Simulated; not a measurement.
**Run report: ThIn$_{3}$, single-point calculation**

The run: single-point calculation of ThIn$_{3}$ (Pm-3m, 4 atoms in the cell). Method and program: DFT, PBE, plane waves, PAW, spin-orbit coupling.

The structure was built on a prototype by a generator; it need not be a known phase. Figures and captions count atoms from 1; the log counts them from 0 in places.

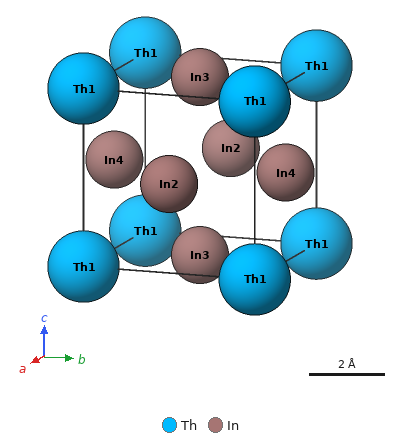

The structure as given in the input (spheres-only view of the cell of the calculation, seen slightly off an axis; atoms are numbered from 1 in the order of the input).

The input:
```yaml
crystal:
  lattice:
    - [4.8673475205, 0.0, 0.0]
    - [0.0, 4.8673475205, 0.0]
    - [0.0, 0.0, 4.8673475205]
  atoms:
    - { symbol: Th, position: [0.0, 0.0, 0.0] }
    - { symbol: In, position: [0.0, 0.5, 0.5] }
    - { symbol: In, position: [0.5, 0.5, 0.0] }
    - { symbol: In, position: [0.5, 0.0, 0.5] }
  symmetry: { detect: false }
basis:
  ecutwfc: 420
  ecutrho_ratio: 4
kpoints:
  mp_grid: { grid: [5, 5, 5] }
hamiltonian:
  xc: pbe
scf:
  occupations: { method: gaussian, width: 0.05 }
output:
  forces: true
  stress: true
  write_density: true
  write_potential: true
  elf: true
  volumetric_format: npy
magnetization:
  noncollinear: true
  spin_orbit: true
```

Hardware: 4 threads of Arm Neoverse V2, 24 GiB of memory available, shared host.

Command:
```bash
dft run input.yaml --threads 4 --pin off --max-ram 8192MiB --backend cpu --events-out ev --progress --plain --runs-dir out
```

The program's output:
```
Engine: dft, aarch64-unknown-linux-gnu
Pseudopotentials: kind: paw_fr
Pseudopotential: Th, paw_fr, valence charge 12, recommended cutoff 420 eV (normal), Th.paw#standard-fr
Pseudopotential: In, paw_fr, valence charge 13, recommended cutoff 420 eV (normal), In.paw#standard-fr
Functional definition: PBE
  parameter kappa = 0.804
  parameter beta = 0.06672455060314922
  exchange = pbe_x(kappa = kappa, mu = beta*pi^2/3)
  correlation = pbe_c(beta = beta)
non-collinear run that drives no moment, with spin-orbit: no starting moment large enough to seed its density (crystal.atoms[].spin), no starting occupations that ask for one, no magnetisation constraint and no magnetic field, so the semilocal B_xc is pinned to zero
Crystal: 4 atoms, lattice volume = 115.313 Å³
Basis set: ecut = 420 eV, 2301 PW (Γ), exchange–correlation on 72×72×72 points (8 copies of the dense FFT grid, shifted against one another)
Bands: 62, of which v1, the nominal top of the filled ones, is band 51 counted from 1 (50 counted from 0)
Symmetry: 1 space group operations
k-points: 125
Projection manifold: j_resolved (fully-relativistic pseudo-atomic orbitals)
Non-local potential: Th, projectors of the file, l = 0: 3, l = 1: 4, l = 2: 4, l = 3: 6
Non-local potential: In, projectors of the file, l = 0: 2, l = 1: 4, l = 2: 4, l = 3: 4
PAW form: soft (Blöchl's): semilocal exchange-correlation on the pseudo side does not see the compensation charge
PAW one-centre angular grid: Th, 590 points (default); XC on 64 Gauss nodes
PAW one-centre angular grid: In, 590 points (default); XC on 64 Gauss nodes
Initial density: superposition of atomic densities (chi_scale 0.1, normalization cell, long waves kept (reshape's long-wave potential 0.00 eV rms))
Initial wavefunctions: pseudopotential atomic-orbital guess
Functional: x = pbe(κ = 0.804, μ = 0.2195149727645171), c = pbe(β = 0.06672455060314922)
SCF iter   1: F=—  HF=-30108.310193 eV  |F-HF|=—  |Δ(HF+E_count)|=         —  Δρ=2.79e-2  dr2=2.25e0  dr2_m=2.86e-9 (ungated)  ethr=3.10e-3  |M|=3.37e-5 ∫|m|=2.41e-4 μB  |m|>n=0.0e0 m-floor=0.0e0 τ_xc=0.0e0  β_m=0.30  ⟨swp⟩=5.3  Hψ=38738  notcnv=0
preconditioner: auto → Resta (q_TF=auto, 2.381 Å⁻¹)  ε∞=5.0  [insulator: Δε(μ)=0.088 eV  Ē_g=12.031 eV  σ=0.050 eV  W_gap=0.53  n_scr=26 (ndim 8)  ℏωp=24.2 eV  f_vac=0.000  D(μ)=2.22/eV (n_scr^D=18)  ε∞_Penn≈5.0]
spin=Noncollinear: Resta preconditioning applied to the charge; magnetization (m_x, m_y, m_z) channels mix plain (no charge-response kernel on spin).
SCF iter   2: F=—  HF=-30107.857606 eV  |F-HF|=—  |Δ(HF+E_count)|=   4.53e-1  Δρ=1.88e-2  dr2=8.55e-1  dr2_m=2.43e-10 (ungated)  ethr=3.10e-3  |M|=6.03e-7 ∫|m|=3.35e-5 μB  |m|>n=0.0e0 m-floor=0.0e0 τ_xc=0.0e0  β_m=0.53  ⟨swp⟩=3.5  Hψ=13665  notcnv=0  defer=562
SCF iter   3: F=—  HF=-30107.619305 eV  |F-HF|=—  |Δ(HF+E_count)|=   2.38e-1  Δρ=6.48e-3  dr2=5.18e-2  dr2_m=4.70e-10 (ungated)  ethr=1.68e-3  |M|=2.71e-6 ∫|m|=5.72e-5 μB  |m|>n=0.0e0 m-floor=0.0e0 τ_xc=0.0e0  β_m=0.68  ⟨swp⟩=3.5  Hψ=14670  notcnv=0  defer=582
SCF iter   4: F=—  HF=-30107.608244 eV  |F-HF|=—  |Δ(HF+E_count)|=   1.11e-2  Δρ=1.11e-3  dr2=1.88e-3  dr2_m=1.21e-10 (ungated)  ethr=1.02e-4  |M|=5.29e-7 ∫|m|=1.07e-5 μB  |m|>n=0.0e0 m-floor=0.0e0 τ_xc=0.0e0  β_m=0.74  ⟨swp⟩=2.4  Hψ=10804  notcnv=0  defer=582
SCF iter   5: F=—  HF=-30107.608345 eV  |F-HF|=—  |Δ(HF+E_count)|=   1.00e-4  Δρ=4.24e-4  dr2=2.17e-4  dr2_m=1.25e-11 (ungated)  ethr=3.69e-6  |M|=9.11e-7 ∫|m|=2.29e-6 μB  |m|>n=0.0e0 m-floor=0.0e0 τ_xc=0.0e0  β_m=0.87  ⟨swp⟩=2.4  Hψ=12942  notcnv=0  defer=582
SCF iter   6: F=—  HF=-30107.608370 eV  |F-HF|=—  |Δ(HF+E_count)|=   2.52e-5  Δρ=5.56e-5  dr2=4.05e-6  dr2_m=3.83e-12 (ungated)  ethr=4.25e-7  |M|=6.80e-7 ∫|m|=1.33e-6 μB  |m|>n=0.0e0 m-floor=0.0e0 τ_xc=0.0e0  β_m=0.94  ⟨swp⟩=2.0  Hψ=12008  notcnv=0  defer=582
SCF iter   7: F=—  HF=-30107.608412 eV  |F-HF|=—  |Δ(HF+E_count)|=   4.26e-5  Δρ=1.36e-5  dr2=3.05e-7  dr2_m=3.56e-13 (ungated)  ethr=7.94e-9  |M|=6.36e-8 ∫|m|=4.65e-7 μB  |m|>n=0.0e0 m-floor=0.0e0 τ_xc=0.0e0  β_m=0.97  ⟨swp⟩=2.0  Hψ=10912  notcnv=0  defer=582
SCF iter   8: F=-30107.608413 eV  HF=-30107.608413 eV  |F-HF|=2.18e-11  |Δ(HF+E_count)|=   1.16e-7  Δρ=2.70e-6  dr2=1.07e-8  dr2_m=1.57e-14 (ungated)  ethr=1.96e-10  |M|=1.72e-11 ∫|m|=2.73e-11 μB  |m|>n=0.0e0 m-floor=0.0e0 τ_xc=0.0e0  ⟨swp⟩=19.8  Hψ=62071  notcnv=0
SCF 1 converged in 8 iterations: F = -30107.608413 eV  dr2 = 1.07e-8
  greatest PAW one-centre occupation: 0.981 electrons in one spin orbital (limit 2), on the In atom at site 1 (counted from 0), in its partial waves of l = 2
SCF converged after 8 iterations
Magnetization: |M| = 0.0000 μB,  M = (+0.0000, +0.0000, -0.0000) μB
Absolute magnetization: 0.0000 μB (∫|m|, with the PAW one-centre terms)
  site 0: m = (+0.0000, +0.0000, -0.0000) μB, |m| = 0.0000 μB  (R = 1.42 Å)
  site 1: m = (+0.0000, +0.0000, -0.0000) μB, |m| = 0.0000 μB  (R = 1.42 Å)
  site 2: m = (+0.0000, +0.0000, -0.0000) μB, |m| = 0.0000 μB  (R = 1.42 Å)
  site 3: m = (+0.0000, +0.0000, -0.0000) μB, |m| = 0.0000 μB  (R = 1.42 Å)
Free energy (F): -30107.608413 eV
Harris-Foulkes:  -30107.608413 eV  (|F-HF|=2.18e-11)
Internal energy: -30107.605416 eV  (E = F + TS)
E sigma→0 (E₀):  -30107.606914 eV
Entropy (-TS):   -0.002997 eV (-0.749 meV/atom)
Fermi energy:    11.301664 eV
--- Per-component energies (eV) ---
  E_band       = -88.930386
  E_kinetic    = 948.350935
  E_local      = -3688.538474  (includes V_loc(G=0)·N_el)
  E_nonlocal   = 1252.275814
  E_hartree    = 1411.167425
  E_xc         = -1035.591846
  E_vxc        = -474.718277  (∫ρ·V_xc dr)
  E_paw        = -24582.793314  (= ΣΔE_a)
  E_vpaw       = -948.635828  (= ΣTr[D̂ρ^β])
  E_aug_tail   = 0.000078  (compensation charges beyond the density's cutoff)
  E_ewald      = -4412.476033
  E_smearing   = -0.002997  (= −TS)
  E_closure    = 0.000000  (closes the sum)
  Σ components = -30107.608413   (vs F -30107.608413, Δ=0.00e0)
--- Forces (eV/Å), atoms counted from 1 ---
  atom   1  Th     0.00000002    -0.00000008    -0.00000001
  atom   2  In     0.00000000     0.00000001     0.00000001
  atom   3  In    -0.00000002     0.00000001    -0.00000000
  atom   4  In    -0.00000002    -0.00000001     0.00000001
  max |Σ_I F_I| component: 6.79e-8 eV/Å
--- Stress (GPa, compression-positive) ---
       -4.347012      -0.000000       0.000000
       -0.000000      -4.347011      -0.000000
        0.000000      -0.000000      -4.347011
  P = ⅓ Tr σ = -4.3470 GPa (-43.470 kbar)
--- Band table (eV; the first three rows and the last of 125) ---
  k-point 0: bands = ["-28.7977", "-28.7977", "-12.5116", "-12.5116", "-4.8956", "-4.8956", "-4.8956", "-4.8956", "-3.6249", "-3.6249", "-3.6249", "-3.6249", "-3.6034", "-3.6034", "-3.5803", "-3.5803", "-3.5619", "-3.5619", "-3.5619", "-3.5619", "-2.8030", "-2.8030", "-2.8030", "-2.8030", "-2.7867", "-2.7867", "-2.7196", "-2.7196", "-2.7196", "-2.7196", "-2.7158", "-2.7158", "-2.6070", "-2.6070", "-2.5707", "-2.5707", "-2.5707", "-2.5707", "2.8009", "2.8009", "7.9528", "7.9528", "7.9528", "7.9528", "9.8647", "9.8647", "10.1104", "10.1104", "10.1104", "10.1104", "12.0379", "12.0379", "12.0668", "12.0668", "12.0668", "12.0668", "12.7464", "12.7464", "12.7464", "12.7464", "12.9885", "12.9885"]
  k-point 1: bands = ["-28.7973", "-28.7973", "-12.5155", "-12.5155", "-4.9590", "-4.9590", "-4.9216", "-4.9216", "-3.6216", "-3.6216", "-3.6106", "-3.6106", "-3.5811", "-3.5811", "-3.5712", "-3.5712", "-3.5451", "-3.5451", "-3.5370", "-3.5370", "-2.7945", "-2.7945", "-2.7873", "-2.7873", "-2.7773", "-2.7773", "-2.7212", "-2.7212", "-2.7166", "-2.7166", "-2.7143", "-2.7143", "-2.6094", "-2.6094", "-2.5966", "-2.5966", "-2.5771", "-2.5771", "3.1335", "3.1335", "7.0257", "7.0257", "8.1600", "8.1600", "9.8789", "9.8789", "9.9439", "9.9439", "10.5213", "10.5213", "11.3647", "11.3647", "11.7794", "11.7794", "11.8223", "11.8223", "12.7427", "12.7427", "12.7944", "12.7944", "12.9480", "12.9480"]
  k-point 2: bands = ["-28.7966", "-28.7966", "-12.5219", "-12.5219", "-5.0537", "-5.0537", "-4.9611", "-4.9611", "-3.6175", "-3.6175", "-3.5847", "-3.5847", "-3.5665", "-3.5665", "-3.5644", "-3.5644", "-3.4995", "-3.4995", "-3.4953", "-3.4953", "-2.7820", "-2.7820", "-2.7753", "-2.7753", "-2.7380", "-2.7380", "-2.7272", "-2.7272", "-2.7147", "-2.7147", "-2.7043", "-2.7043", "-2.6566", "-2.6566", "-2.6072", "-2.6072", "-2.5872", "-2.5872", "4.0583", "4.0583", "5.4580", "5.4580", "8.7360", "8.7360", "9.6272", "9.6272", "9.7045", "9.7045", "10.1208", "10.1208", "11.6336", "11.6336", "11.8021", "11.8021", "11.8268", "11.8268", "12.7257", "12.7257", "12.7314", "12.7314", "12.9561", "12.9561"]
  k-point 124: bands = ["-28.7965", "-28.7965", "-12.5219", "-12.5219", "-5.0187", "-5.0187", "-4.9647", "-4.9647", "-3.6086", "-3.6086", "-3.6035", "-3.6035", "-3.5791", "-3.5791", "-3.5654", "-3.5654", "-3.5340", "-3.5340", "-3.4858", "-3.4858", "-2.7834", "-2.7834", "-2.7718", "-2.7718", "-2.7688", "-2.7688", "-2.7298", "-2.7298", "-2.7059", "-2.7059", "-2.6868", "-2.6868", "-2.6486", "-2.6486", "-2.6082", "-2.6082", "-2.5943", "-2.5943", "3.7467", "3.7467", "7.1158", "7.1158", "7.2158", "7.2158", "8.5516", "8.5516", "10.3521", "10.3521", "10.4144", "10.4144", "11.7299", "11.7299", "11.8193", "11.8193", "12.2845", "12.2845", "12.5628", "12.5628", "12.7773", "12.7773", "13.0041", "13.0041"]
```

File rho_z.tsv:
```
# z_ang	rho[e/angstrom^3]	m_x[e/angstrom^3]	m_y[e/angstrom^3]	m_z[e/angstrom^3]	m_norm[e/angstrom^3]
# format = dft-planar-average/11
# lattice	4.867347521	0.000000000	0.000000000
# lattice	0.000000000	4.867347521	0.000000000
# lattice	0.000000000	0.000000000	4.867347521
# sites	4
# site	90	0.000000000	0.000000000	0.000000000
# site	49	0.000000000	2.433673760	2.433673760
# site	49	2.433673760	2.433673760	0.000000000
# site	49	2.433673760	0.000000000	2.433673760
0.000000	7.612209e-1	1.965963e-9	4.028963e-10	8.990982e-10	8.374205e-9
0.135204	7.301922e-1	1.330708e-9	7.220913e-10	9.786052e-10	7.855670e-9
0.270408	6.491682e-1	6.432252e-10	1.302544e-9	1.223259e-9	7.275186e-9
0.405612	5.437192e-1	1.965249e-10	1.853446e-9	1.572405e-9	7.283408e-9
0.540816	4.357702e-1	5.272981e-11	2.244650e-9	1.751710e-9	7.538435e-9
0.676020	3.386948e-1	1.939514e-10	2.330142e-9	1.738166e-9	7.493365e-9
0.811225	2.603849e-1	3.062407e-10	2.193690e-9	1.646955e-9	7.124578e-9
0.946429	2.042686e-1	3.919393e-10	1.882989e-9	1.308982e-9	6.520347e-9
1.081633	1.694985e-1	6.115885e-10	1.617430e-9	1.031362e-9	5.914566e-9
1.216837	1.533006e-1	9.036282e-10	1.320089e-9	7.937229e-10	5.374676e-9
1.352041	1.535095e-1	1.204012e-9	9.743368e-10	6.031932e-10	4.973589e-9
1.487245	1.706910e-1	1.451615e-9	5.753210e-10	6.284234e-10	4.712466e-9
1.622449	2.120797e-1	1.592105e-9	1.258241e-10	7.629713e-10	4.621293e-9
1.757653	2.921728e-1	1.618517e-9	-2.039973e-10	7.973167e-10	4.632774e-9
1.892857	4.230664e-1	1.665897e-9	-4.973611e-10	9.449637e-10	4.727088e-9
2.028061	6.000599e-1	1.571082e-9	-6.303118e-10	9.357745e-10	4.755147e-9
2.163266	7.927507e-1	1.342712e-9	-5.981899e-10	8.127801e-10	4.820030e-9
2.298470	9.473824e-1	1.145819e-9	-5.251438e-10	8.998527e-10	4.898299e-9
2.433674	1.007286e0	8.492057e-10	-4.738556e-10	1.031372e-9	4.931027e-9
2.568878	9.473824e-1	6.460673e-10	-4.777155e-10	1.417442e-9	4.986506e-9
2.704082	7.927507e-1	5.346566e-10	-4.167276e-10	1.764699e-9	4.974970e-9
2.839286	6.000599e-1	4.197105e-10	-3.438281e-10	2.111477e-9	5.041742e-9
2.974490	4.230664e-1	3.650094e-10	-2.474566e-10	2.240207e-9	5.215790e-9
3.109694	2.921728e-1	3.083868e-10	8.428278e-11	2.130141e-9	5.381422e-9
3.244898	2.120797e-1	2.834489e-10	5.845418e-10	1.993005e-9	5.634103e-9
3.380102	1.706910e-1	3.610739e-10	1.072444e-9	1.621976e-9	5.806221e-9
3.515307	1.535095e-1	5.749928e-10	1.523467e-9	1.350322e-9	6.002203e-9
3.650511	1.533006e-1	8.474462e-10	1.919928e-9	1.166852e-9	6.205326e-9
3.785715	1.694985e-1	1.182503e-9	2.226922e-9	1.091043e-9	6.489479e-9
3.920919	2.042686e-1	1.497038e-9	2.476796e-9	1.132159e-9	6.824137e-9
4.056123	2.603849e-1	1.640153e-9	2.622698e-9	1.328155e-9	7.140844e-9
4.191327	3.386948e-1	1.632302e-9	2.474241e-9	1.519267e-9	7.297644e-9
4.326531	4.357702e-1	1.498093e-9	2.174317e-9	1.557097e-9	7.411481e-9
4.461735	5.437192e-1	1.462224e-9	1.711168e-9	1.381909e-9	7.648605e-9
4.596939	6.491682e-1	1.734041e-9	1.102348e-9	1.130459e-9	7.975658e-9
4.732143	7.301922e-1	2.068541e-9	6.201330e-10	1.028182e-9	8.331490e-9
```

Results in brief:

| quantity | value |
| --- | --- |
| outcome | converged |
| space group (tolerance 0.01 Å) | Pm-3m (221) |
| electrons treated | 51 |
| free energy | −30107.6084 eV |
| Fermi energy | 11.302 eV |
| net moment of the cell | 0.00 μB |
| integrated absolute moment | 0.00 μB |
| pressure | −4.35 GPa |
| largest force (length of the vector) | under 0.001 eV/Å |
| wall time | 92 s (CPU time 6.1 min) |
| peak memory | 2 GiB |

Notes:

Settings chosen away from the usual ones: kpoints.mp_grid.grid = [5, 5, 5], crystal.symmetry = {"detect": false}. These settings are looser than, or depart from, a standard set-up, so the numbers are not reference values for this system.
